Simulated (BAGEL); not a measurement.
# CH3Al (SMILES C[Al]) at FCI/STO-3G (density fitting with cc-pvqz-jkfit)

What is the vertical singlet–triplet gap of CH3Al at FCI/STO-3G (density fitting with cc-pvqz-jkfit)? 

The calculation is run with BAGEL 1.2.2.

8 further runs of the same task are left out: 8 that didn't finish.

### 1 Starting point

CH3Al has 5 atoms, charge 0, and is taken as a singlet. SMILES: `C[Al]`. The coordinates come from a PBE0-D4/def2-TZVP relaxation.

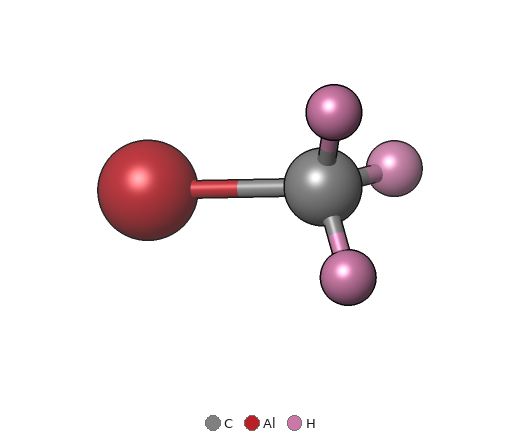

Viewed from a chosen angle; carbon grey, aluminium red, hydrogen pink.

### 2 A single-point energy at FCI/STO-3G (density fitting with cc-pvqz-jkfit)

The input, input.json:

```json
{ "bagel": [

{
  "title": "molecule",
  "basis": "sto-3g",
  "df_basis": "cc-pvqz-jkfit",
  "angstrom": true,
  "geometry": [
    { "atom": "C", "xyz": [      -0.131220,      -0.057510,       0.054000 ] },
    { "atom": "Al", "xyz": [       1.572690,       0.689240,      -0.647230 ] },
    { "atom": "H", "xyz": [      -0.230740,      -1.127460,      -0.171770 ] },
    { "atom": "H", "xyz": [      -0.205100,       0.049890,       1.144270 ] },
    { "atom": "H", "xyz": [      -1.005630,       0.445840,      -0.379270 ] }
  ]
},

{
  "title": "hf"
},

{
  "title": "fci",
  "nstate": 1,
  "ncore": 6
}

]}
```

The run is started by

```
$ BAGEL_NUM_THREADS=1 BAGEL input.json > input.out
```

What it wrote:

```text
* using 1 threads per process

  ===============================================================
  ===============================================================

  *** Geometry ***

  { "atom" : "C", "xyz" : [     -0.247970,     -0.108678,      0.102045 ] },
  { "atom" : "Al", "xyz" : [      2.971953,      1.302475,     -1.223087 ] },
  { "atom" : "H", "xyz" : [     -0.436035,     -2.130591,     -0.324598 ] },
  { "atom" : "H", "xyz" : [     -0.387583,      0.094278,      2.162357 ] },
  { "atom" : "H", "xyz" : [     -1.900365,      0.842515,     -0.716716 ] },

  Number of auxiliary basis functions:      407

  Since a DF basis is specified, we compute 2- and 3-index integrals:
    o Being stored without compression. Storage requirement is 0.001 GB

  Number of basis functions:       17
  Number of electrons      :       22

    * METHOD: MOLECULE                             0.06

  *** RHF ***

  === Nuclear Repulsion ===
    38.2614716938

      * DIIS with orbital gradients will be used.

  === RHF iteration (sto-3g) ===
      0       -278.08942604          0.01228110           0.00
      1       -278.10947775          0.00382866           0.00
      2       -278.11099496          0.00076929           0.00
      3       -278.11113783          0.00004637           0.00
      4       -278.11113827          0.00000815           0.00
      5       -278.11113828          0.00000029           0.00
      6       -278.11113828          0.00000005           0.00
      7       -278.11113828          0.00000001           0.00
    * SCF iteration converged.

    * Permanent dipole moment:
           (   -0.539657,    -0.236508,     0.222092) a.u.

    * METHOD: HF                                   0.05

  ---------------------------
        FCI calculation
  ---------------------------

  Performs exactly the same way as Knowles & Handy 1984 CPL

  o alpha-beta strings
      length:           924
  o size of the space
      determinant space:  213444
      spin-adapted space: 60984

  o single displacement lists (alpha)
      length:         16170
  o single displacement lists (beta)
      length:         16170

     guess   0:   closed 11111......          open ...........

  === FCI iteration ===

      0  0      -278.11113828     8.80e-04      0.30
      1  0      -278.20731587     3.38e-04      0.30
      2  0      -278.21715112     1.12e-04      0.37
      3  0      -278.21805079     3.50e-05      0.34
      4  0      -278.21813149     1.18e-05      0.32
      5  0      -278.21814047     3.53e-06      0.31
      6  0      -278.21814125     1.06e-06      0.31
      7  0      -278.21814132     3.14e-07      0.34
      8  0      -278.21814133     9.62e-08      0.35
      9  0      -278.21814133     3.10e-08      0.30
     10  0      -278.21814133     8.89e-09      0.32
     11  0      -278.21814133     2.69e-09      0.30
     12  0      -278.21814133     7.90e-10      0.32
     13  0      -278.21814133     2.16e-10      0.31
     14  0 *    -278.21814133     7.02e-11      0.29

     * ci vector, state   0, <S^2> = 0.0000
       22222......     0.9572526962
       2222.2.....    -0.0901069083
       2222..2....    -0.0901068803
       2222...2...    -0.0689498367
       22.22...2..    -0.0634473804
       2.222....2.    -0.0634460344
       222ab2.....    -0.0589268348
       222ba2.....    -0.0589268348
       222ba.2....    -0.0589268187
       222ab.2....    -0.0589268187

    * METHOD: FCI                                  4.86

  ===============================================================
```

Wall time 5.4 s (1 thread of Intel Xeon 6975P-C (Granite Rapids), shared host); peak memory 0.3 GiB.

### 3 The triplet at the same level

The input, calc.json:

```json
{ "bagel" : [

{
  "title" : "molecule",
  "basis" : "sto-3g",
  "df_basis" : "cc-pvqz-jkfit",
  "angstrom" : true,
  "geometry" : [
    { "atom" : "C", "xyz" : [      -0.131220,      -0.057510,       0.054000 ] },
    { "atom" : "Al", "xyz" : [       1.572690,       0.689240,      -0.647230 ] },
    { "atom" : "H", "xyz" : [      -0.230740,      -1.127460,      -0.171770 ] },
    { "atom" : "H", "xyz" : [      -0.205100,       0.049890,       1.144270 ] },
    { "atom" : "H", "xyz" : [      -1.005630,       0.445840,      -0.379270 ] }
  ]
},

{ "title" : "hf" },

{ "title" : "fci", "nstate" : 1, "ncore" : 6, "nspin" : 2 }

]}
```

The run is started by

```
$ BAGEL_NUM_THREADS=1 BAGEL calc.json > calc.out
```

What it wrote:

```text
* using 1 threads per process

  ===============================================================
  ===============================================================

  *** Geometry ***

  { "atom" : "C", "xyz" : [     -0.247970,     -0.108678,      0.102045 ] },
  { "atom" : "Al", "xyz" : [      2.971953,      1.302475,     -1.223087 ] },
  { "atom" : "H", "xyz" : [     -0.436035,     -2.130591,     -0.324598 ] },
  { "atom" : "H", "xyz" : [     -0.387583,      0.094278,      2.162357 ] },
  { "atom" : "H", "xyz" : [     -1.900365,      0.842515,     -0.716716 ] },

  Number of auxiliary basis functions:      407

  Since a DF basis is specified, we compute 2- and 3-index integrals:
    o Being stored without compression. Storage requirement is 0.001 GB

  Number of basis functions:       17
  Number of electrons      :       22

    * METHOD: MOLECULE                             0.10

  *** RHF ***

  === Nuclear Repulsion ===
    38.2614716938

      * DIIS with orbital gradients will be used.

  === RHF iteration (sto-3g) ===
      0       -278.08942604          0.01228110           0.02
      1       -278.10947775          0.00382866           0.00
      2       -278.11099496          0.00076929           0.00
      3       -278.11113783          0.00004637           0.00
      4       -278.11113827          0.00000815           0.00
      5       -278.11113828          0.00000029           0.00
      6       -278.11113828          0.00000005           0.00
      7       -278.11113828          0.00000001           0.00
    * SCF iteration converged.

    * Permanent dipole moment:
           (   -0.539657,    -0.236508,     0.222092) a.u.

    * METHOD: HF                                   0.07

  ---------------------------
        FCI calculation
  ---------------------------

  Performs exactly the same way as Knowles & Handy 1984 CPL

  o alpha-beta strings
      length:           792
  o size of the space
      determinant space:  152460
      spin-adapted space: 98010

  o single displacement lists (alpha)
      length:         16632
  o single displacement lists (beta)
      length:         10560

     guess   0:   closed 1111.......          open ....11.....

  === FCI iteration ===

      0  0      -277.97932667     1.04e-03      0.27
      1  0      -278.06792471     4.43e-04      0.25
      2  0      -278.08105917     1.60e-04      0.41
      3  0      -278.08249656     5.25e-05      0.22
      4  0      -278.08264046     1.71e-05      0.23
      5  0      -278.08265557     6.10e-06      0.25
      6  0      -278.08265759     2.20e-06      0.25
      7  0      -278.08265791     1.01e-06      0.24
      8  0      -278.08265798     4.60e-07      0.22
      9  0      -278.08265799     1.70e-07      0.24
     10  0      -278.08265799     5.13e-08      0.27
     11  0      -278.08265799     1.73e-08      0.31
     12  0      -278.08265799     6.13e-09      0.27
     13  0      -278.08265799     2.33e-09      0.23
     14  0      -278.08265799     1.01e-09      0.21
     15  0      -278.08265799     4.28e-10      0.22
     16  0      -278.08265799     1.59e-10      0.22
     17  0      -278.08265799     1.31e-10      0.22
     18  0      -278.08265799     3.09e-10      0.21
     19  0      -278.08265799     9.76e-10      0.21
    ** throwing out 1 trial vectors **
     20  0      -278.08265799     2.80e-09      0.25
    ** throwing out 1 trial vectors **
     21  0      -278.08265799     7.31e-09      0.24
    ** throwing out 1 trial vectors **
     22  0      -278.08265799     1.94e-08      0.24
    ** throwing out 1 trial vectors **
     23  0      -278.08265799     4.47e-08      0.22
    ** throwing out 1 trial vectors **
     24  0      -278.08265799     5.49e-08      0.28
    ** throwing out 1 trial vectors **
     25  0      -278.08265799     2.68e-08      0.23
    ** throwing out 1 trial vectors **
     26  0      -278.08265799     9.65e-09      0.22
    ** throwing out 1 trial vectors **
     27  0      -278.08265799     3.59e-09      0.29
    ** throwing out 1 trial vectors **
     28  0      -278.08265799     1.58e-09      0.22
    ** throwing out 1 trial vectors **
     29  0      -278.08265799     8.21e-10      0.22
    ** throwing out 1 trial vectors **
     30  0      -278.08265799     3.54e-10      0.22
    ** throwing out 1 trial vectors **
     31  0      -278.08265799     1.57e-10      0.24
    ** throwing out 1 trial vectors **
     32  0 *    -278.08265799     6.51e-11      0.24

     * ci vector, state   0, <S^2> = 2.0000
       2222aa.....     0.9562694272
       222a2a.....     0.1420955222
       222aba.a...    -0.0757512065
       2222a.a....    -0.0684844149
       2.22aa...2.    -0.0643980195
       22.2aa..2..    -0.0642522274
       222.aa.2...    -0.0520569436

    * METHOD: FCI                                  8.15

  ===============================================================
```

Run time: 9 s. Hardware: 1 thread of Intel Xeon 6975P-C (Granite Rapids), shared host; peak memory 0.24 GiB.

### 4 What came out

At FCI/STO-3G (density fitting with cc-pvqz-jkfit), 6 core orbitals frozen:

| quantity | value |
| --- | --- |
| singlet: total energy | -278.21814 Eh |
| triplet: total energy | -278.08266 Eh |
| vertical energy of the triplet above the singlet | 3.687 eV |

**Reading.** At this shape the triplet lies 3.69 eV (356 kJ/mol) above the singlet. In a minimal basis such a difference can be off by several eV, whatever the method.
